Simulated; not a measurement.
# 1T-SbSI monolayer: electron bands

1T-SbSI monolayer, with a = 4.025 Å in the plane. The bands below were calculated with the PBE functional (a plane-wave cutoff of 420 eV and 12 × 12 × 1 k-points). Zero is the top of the valence band.

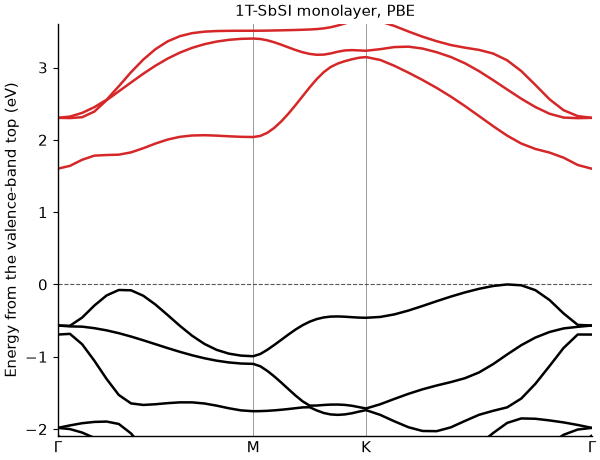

On the lines shown, the highest filled state is between Γ and K (about 38 % of the way from Γ), the lowest empty one at Γ. The gap between them is 1.60 eV and indirect; the smallest vertical gap is 1.87 eV, between Γ and M (about 31 % of the way from Γ). PBE as a rule gives too small a gap, so the measured one is probably larger. Spin–orbit coupling is left out.

```
point  highest filled (eV)  lowest empty (eV)  difference (eV)
    Γ                −0.57               1.60             2.17
    M                −0.99               2.04             3.03
    K                −0.46               3.14             3.61
```

The run (SCF, bands and DOS, PBE-D3(BJ), SbSI, 3 atoms, k-mesh 12×12×1, cutoff 420 eV) took 11 s on 4 threads of Arm Neoverse V2, shared host.
